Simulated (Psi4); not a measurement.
# C3H7 (methylethyl): U-r2SCAN/6-311+G(d,p)

What is the vertical electron affinity of C3H7 (methylethyl) at U-r2SCAN/6-311+G**? 

The calculation is run with Psi4 1.11.

2 further runs of the same task are left out: 2 set aside as unsound or not needed.

## Step 1: The system as given

C3H7 has 10 atoms, charge 0, and is taken as a doublet. As SMILES, `C[CH]C`. The coordinates come from a PBE0-D4/def2-TZVP relaxation.

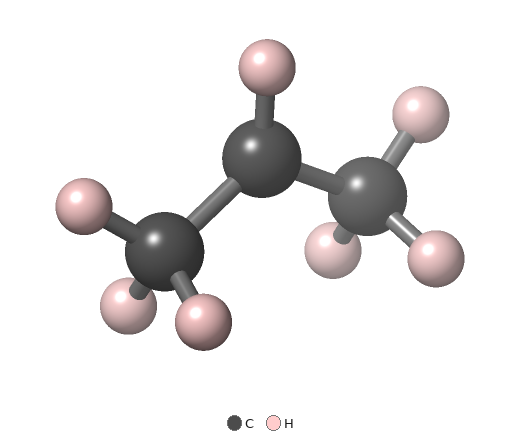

Viewed from a chosen angle; carbon dark grey, hydrogen pink.

## Step 2: The energy at U-r2SCAN/6-311+G(d,p)

File input.json:

```json
{
 "schema_name": "qcschema_input",
 "schema_version": 1,
 "molecule": {
  "schema_name": "qcschema_molecule",
  "schema_version": 2,
  "symbols": ["C", "C", "C", "H", "H", "H", "H", "H", "H", "H"],
  "geometry": [-1.26762828, 1.46397083, -1.49118288, 0.79746442, -0.28345892, -0.77459874, 0.87399833, -1.43524699, 1.77483078, -3.12258345, 0.68918312, -0.98964957, -1.27046287, 1.87763188, -3.51224498, -1.12136348, 3.28736757, -0.49605311, 2.45928958, -0.3994881, -1.9672049, -0.96508313, -2.23157758, 2.30093053, 2.28430094, -2.9345557, 1.90937928, 1.33206795, -0.03401507, 3.24579359],
  "molecular_charge": 0,
  "molecular_multiplicity": 2,
  "fix_symmetry": "c1"
 },
 "driver": "energy",
 "model": {
  "method": "r2scan",
  "basis": "6-311+G**"
 },
 "keywords": {
  "reference": "uks",
  "puream": true,
  "e_convergence": 1e-09,
  "d_convergence": 1e-08,
  "scf_type": "pk",
  "dft_radial_points": 99,
  "dft_spherical_points": 590,
  "maxiter": 200
 }
}
```

Launch:

```console
$ psi4 --qcschema input.json -n 1 --memory 1600MB
```

stdout:

```text
[...]
  Running in c1 symmetry.
[...]
  Nuclear repulsion =   75.722075162325197
[...]
  Multiplicity = 2
[...]
  Nalpha       = 13
  Nbeta        = 12
[...]
    Number of basis functions: 108
[...]
   @UKS iter   1:  -117.89307609329754   -1.61472e-01   9.31997e-03 DIIS/ADIIS
[...]
   @UKS iter  14:  -118.43028642845654   -5.25802e-13   2.83515e-09 DIIS
[...]
   @S^2 Observed:                7.568705075E-01
[...]
    Orbital Energies [Eh]
    ---------------------
    Alpha Occupied:
       1A    -10.037500     2A    -10.023452     3A    -10.023447
       4A     -0.752379     5A     -0.658534     6A     -0.539846
       7A     -0.422848     8A     -0.401016     9A     -0.379634
      10A     -0.354689    11A     -0.325339    12A     -0.317812
      13A     -0.163272
    Alpha Virtual:
      14A      0.022837    15A      0.049237    16A      0.049344
      17A      0.067265    18A      0.083485    19A      0.095907
      20A      0.097820    21A      0.105552    22A      0.123664
      23A      0.134300    24A      0.138078    25A      0.149205
[...]
  @UKS Final Energy:  -118.43028642845654
   => Energetics <=
    Nuclear Repulsion Energy =             75.7220751623251971
    One-Electron Energy =                -307.4461683126361322
    Two-Electron Energy =                 132.1093123989913636
    DFT Exchange-Correlation Energy =     -18.8155056771369864
    Empirical Dispersion Energy =           0.0000000000000000
    VV10 Nonlocal Energy =                  0.0000000000000000
    Total Energy =                       -118.4302864284565402
[...]
 Multipole Moments:
 ------------------------------------------------------------------------------------
     Multipole            Electronic (a.u.)      Nuclear  (a.u.)        Total (a.u.)
 ------------------------------------------------------------------------------------
 L = 1.  Multiply by 2.5417464519 to convert [e a0] to [Debye]
 Dipole X            :          0.5547919           -0.5583694           -0.0035774
 Dipole Y            :         -0.2835338            0.3521359            0.0686021
 Dipole Z            :         -0.6155748            0.6788225            0.0632476
 Magnitude           :                                                    0.0933773
[...]
```

The result, in JSON:

```text
{
 "driver": "energy",
 "model": {
  "method": "r2scan",
  "basis": "6-311+G**"
 },
 "success": true,
 "return_result": -118.43028642845654,
 "properties": {
  "calcinfo_nbasis": 108,
  "calcinfo_nmo": 108,
  "calcinfo_nalpha": 13,
  "calcinfo_nbeta": 12,
  "calcinfo_natom": 10,
  "nuclear_repulsion_energy": 75.7220751623252,
  "return_energy": -118.43028642845654,
  "scf_one_electron_energy": -307.44616831263613,
  "scf_two_electron_energy": 132.10931239899136,
  "scf_xc_energy": -18.815505677136986,
  "scf_dipole_moment": [-0.003577447435808012, 0.06860212722747039, 0.06324762797568328],
  "scf_total_energy": -118.43028642845654,
  "scf_iterations": 14
 }
}
```

Run time: 98 s. Hardware: 1 thread of Intel Xeon 6975P-C (Granite Rapids), shared host; peak memory 0.62 GiB.

## Step 3: The singlet anion: energy and gradient at r2SCAN/6-311+G(d,p)

File job.py:

```python
import psi4

psi4.set_memory('1600 MB')
psi4.set_num_threads(1)
psi4.core.set_output_file('run.log', False)

molecule = psi4.geometry("""
-1 1
C     -0.670800     0.774700    -0.789100
C      0.422000    -0.150000    -0.409900
C      0.462500    -0.759500     0.939200
H     -1.652400     0.364700    -0.523700
H     -0.672300     0.993600    -1.858600
H     -0.593400     1.739600    -0.262500
H      1.301400    -0.211400    -1.041000
H     -0.510700    -1.180900     1.217600
H      1.208800    -1.552900     1.010400
H      0.704900    -0.018000     1.717600
symmetry c1
no_reorient
no_com
""")

psi4.set_options({
    'reference': 'rks',
    'puream': True,
    'e_convergence': 1e-09,
    'd_convergence': 1e-08,
    'scf_type': 'pk',
    'dft_radial_points': 99,
    'dft_spherical_points': 590,
})

e_tot, wfn = psi4.gradient("r2scan/6-311+G**", return_wfn=True)
psi4.oeprop(wfn, "MAYER_INDICES", "LOWDIN_CHARGES", "QUADRUPOLE")
print('gradient / Eh bohr^-1')
print(e_tot.np.round(6))
print(f'energy = {wfn.energy():.10f} Eh')
```

Launch:

```console
$ python job.py
```

run.log:

```text
[...]
  Running in c1 symmetry.
[...]
  Nuclear repulsion =   75.722075135983431
[...]
  Multiplicity = 1
[...]
  Nalpha       = 13
  Nbeta        = 13
[...]
    Number of basis functions: 108
[...]
   @RKS iter   1:  -117.46522641004778    2.66377e-01   1.18572e-02 DIIS/ADIIS
[...]
   @RKS iter  15:  -118.39451515055291   -9.09495e-13   1.34671e-09 DIIS
[...]
    Orbital Energies [Eh]
    ---------------------
    Doubly Occupied:
       1A     -9.821160     2A     -9.821156     3A     -9.752618
       4A     -0.515317     5A     -0.448294     6A     -0.300844
       7A     -0.206734     8A     -0.179962     9A     -0.165791
      10A     -0.146673    11A     -0.107329    12A     -0.090458
      13A      0.119922
[...]
  @RKS Final Energy:  -118.39451515055291
   => Energetics <=
    Nuclear Repulsion Energy =             75.7220751359834310
    One-Electron Energy =                -312.9243815916039466
    Two-Electron Energy =                 137.8069673358766352
    DFT Exchange-Correlation Energy =     -18.9991760308090321
    Empirical Dispersion Energy =           0.0000000000000000
    VV10 Nonlocal Energy =                  0.0000000000000000
    Total Energy =                       -118.3945151505529054
[...]
  -Total Gradient:
     Atom            X                  Y                   Z
    ------   -----------------  -----------------  -----------------
       1       -0.013424409703     0.009375955578    -0.007025727805
       2       -0.002368795744     0.024309573175     0.023075813781
       3        0.000931512352    -0.010035283497     0.014724359748
       4        0.009524863436     0.000144262992    -0.000152130198
       5        0.000634224539    -0.001248048119     0.003764885400
       6        0.007573927254    -0.020354244114    -0.006844164961
       7       -0.004288533468    -0.002765338741     0.000361455055
       8        0.005968266890     0.004911398589    -0.005514113512
       9       -0.002536474873     0.003034124252    -0.000992970738
      10       -0.001994019678    -0.007378117053    -0.021415993367
[...]
 Multipole Moments:
 ------------------------------------------------------------------------------------
     Multipole            Electronic (a.u.)      Nuclear  (a.u.)        Total (a.u.)
 ------------------------------------------------------------------------------------
 L = 1.  Multiply by 2.5417464519 to convert [e a0] to [Debye]
 Dipole X            :         -2.4257725            2.0191724           -0.4066001
 Dipole Y            :          1.5133895           -1.2738644            0.2395251
 Dipole Z            :          2.9338569           -2.4547542            0.4791027
 Magnitude           :                                                    0.6724844
 L = 2.  Multiply by 1.3450342976 to convert [e a0^2] to [Debye ang]
 Quadrupole XX       :        -66.5532579           44.6342102          -21.9190477
 Quadrupole XY       :         34.7111777          -33.8186814            0.8924963
[...]
```

The script printed:

```text
gradient / Eh bohr^-1
[[-0.013424  0.009376 -0.007026]
 [-0.002369  0.02431   0.023076]
 [ 0.000932 -0.010035  0.014724]
 [ 0.009525  0.000144 -0.000152]
 [ 0.000634 -0.001248  0.003765]
 [ 0.007574 -0.020354 -0.006844]
 [-0.004289 -0.002765  0.000361]
 [ 0.005968  0.004911 -0.005514]
 [-0.002536  0.003034 -0.000993]
 [-0.001994 -0.007378 -0.021416]]
energy = -118.3945151506 Eh
```

Run time: 71 s. Hardware: 1 thread of Intel Xeon 6975P-C (Granite Rapids), shared host; peak memory 0.62 GiB.

## Step 4: Outcome

Level: U-r2SCAN/6-311+G**.

| quantity | value |
| --- | --- |
| doublet C3H7: total energy | -118.43029 Eh |
| doublet C3H7: dipole moment | 0.24 D |
| doublet C3H7: HOMO energy (highest over α and β) | -4.44 eV |
| doublet C3H7: LUMO energy (lowest over α and β) | -1.33 eV |
| doublet C3H7: ⟨S²⟩ | 0.757 |
| singlet anion: total energy | -118.39452 Eh |
| singlet anion: HOMO energy | 3.26 eV |
| singlet anion: LUMO energy | 4.26 eV |
| singlet anion: HOMO–LUMO gap (to an unbound level, set by the basis) | 0.99 eV |
| singlet anion: largest force on an atom | 1.728 eV/Å |
| vertical electron affinity (to the singlet anion) | -0.973 eV |

What this shows: The anion lies 0.97 eV (93.9 kJ/mol) above the neutral: the electron isn't bound at this level, and such a value depends on the basis. The HOMO (singlet anion) lies at positive energy, 3.26 eV, as semi-local functionals often give for anions; only total energies tell whether the electron is bound.
